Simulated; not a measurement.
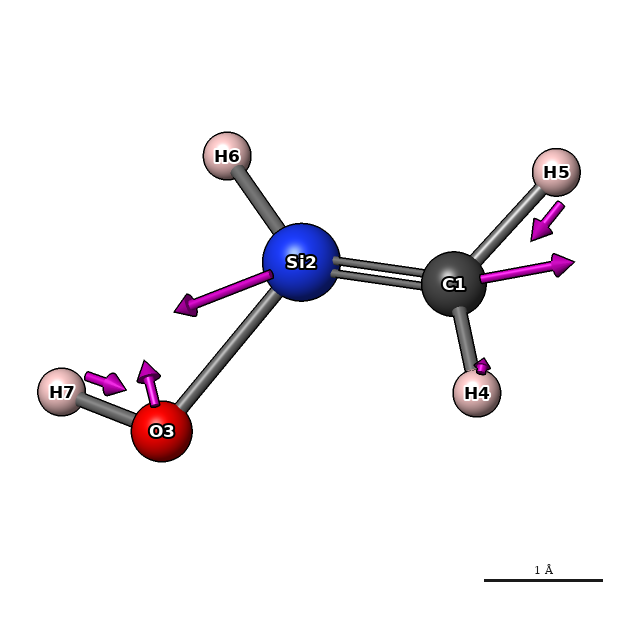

Arrows show the forces on the atoms, 0.1 Å of arrow for 1 eV/Å; forces under a tenth of the largest aren't drawn. Level of theory: ωB97M-V/def2-TZVPP.

> On which atom is the force largest, and how large is it?

On Si2: 9.90 eV/Å.

> Along which bond is the force strongest?

C1–Si2, now 1.549 Å: the forces push its atoms apart, so a first step downhill lengthens it.

List the force components in the frame of the picture (x right, y up, z towards the viewer), in eV/Å.

| atom | Fx | Fy | Fz |
| --- | --- | --- | --- |
| C1 | 8.06 | 1.49 | 3.08 |
| Si2 | −8.39 | −3.28 | −4.10 |
| O3 | −0.98 | 4.00 | −1.55 |
| H4 | 0.28 | 1.38 | −0.58 |
| H5 | −2.65 | −3.29 | 1.04 |
| H6 | 0.24 | 0.92 | −0.19 |
| H7 | 3.44 | −1.22 | 2.31 |

Time and hardware: the wB97M-V/def2-TZVPP run behind this (7 atoms in its input) needed 7.5 s on 2 threads (processor not recorded). The program was a development build.
